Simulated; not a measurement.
CH₅BFNS

The calculation's input:

```
crystal:
  periodic: [false, false, false]
  atoms:
    - {symbol: B, position_ang: [-0.666423, 0.482103, 0.771292]}
    - {symbol: N, position_ang: [0.349207, 0.013296, -0.060110]}
    - {symbol: C, position_ang: [0.165616, -0.883378, -1.179717]}
    - {symbol: S, position_ang: [-0.432622, 1.615079, 2.185541]}
    - {symbol: H, position_ang: [0.896675, 1.744967, 2.059481]}
    - {symbol: F, position_ang: [-1.930393, 0.096980, 0.552632]}
    - {symbol: H, position_ang: [1.297997, 0.301751, 0.103224]}
    - {symbol: H, position_ang: [0.723667, -1.814458, -1.043550]}
    - {symbol: H, position_ang: [0.486760, -0.423210, -2.118850]}
    - {symbol: H, position_ang: [-0.890485, -1.133031, -1.270042]}
basis:
  gaussian: {orbitals: def2-TZVPP}
hamiltonian: {xc: pbe0, dispersion: d4}
output: {orbitals: {seedname: orbitals}}
```

Run with:

```sh
dft run in.yaml --threads 4 --pin off --events-out ev --progress --plain --max-ram 9574MiB
```

The reactant side of a reaction path; geometry: PBE0-D4/def2-TZVP.

Method: RKS PBE0-D4/def2-TZVPP.

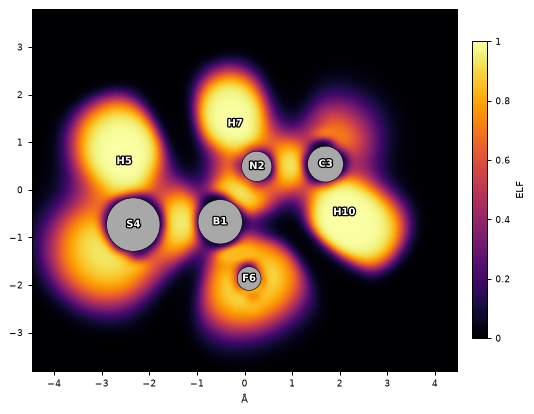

Figure 1. Electron localisation function on the plane of atoms B1, N2 and C3. Grey discs cover the atomic cores.

**What do the fields say about this system?**

- Atoms in the plane: B, N, C, S, H and F.
- B–F (1.34 Å): the ELF peaks at about 0.85 between the atoms; a shared but strongly polarised pair.
- B–N (1.39 Å): the ELF peaks at about 0.90 between the atoms; a short, strongly polar bond.
- C–N (1.45 Å): the ELF peaks at about 0.95 between the atoms, as expected for a covalent bond.
- B–S (1.83 Å): the ELF peaks at about 0.95 between the atoms, as expected for a covalent bond.
- N–H (1.01 Å): the ELF climbs to about 1 towards the hydrogen, as it does in any bond to H (an ordinary covalent bond to hydrogen).
- The ELF also peaks beside F6 and S4, away from the bonds: lone-pair regions.

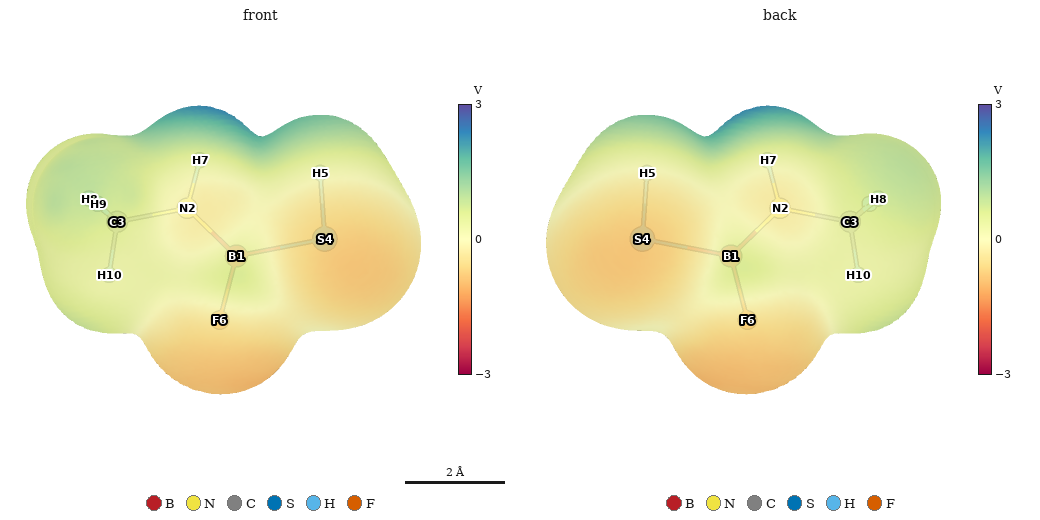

Figure 2. The molecular electrostatic potential painted on the density surface at 0.002 e/bohr³, seen from the front and from behind; red is negative and blue positive.

**Which sites attract a positive test charge, and which a negative one?**

A positive charge is drawn to the negative regions and a negative charge to the positive ones. The most negative region (about −1.0 V) lies over F6, the most positive (about +2.3 V) over H7.

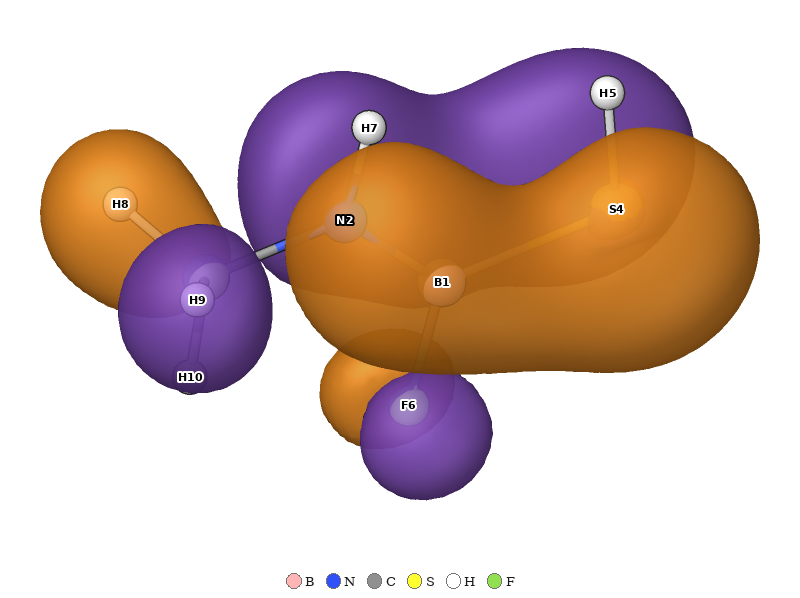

Figure 3. The HOMO−1 at ±0.08 Å⁻³ᐟ² (orange and purple are the two phases), seen at a tilt.

**What is the character of this orbital?**

Its weight (Hirshfeld) is mainly on S4 (about 30 %), N2 (about 30 %), B1 (about 15 %), F6 (about 5 %) and C3 (about 5 %). Its energy is −8.41 eV.

Time and hardware: the PBE0-D4/def2-TZVPP run behind this (10 atoms in its input) took 4.4 s on 4 threads of Intel Xeon at 2.5 GHz. The host was shared, so the time is rough. The program was a development build.
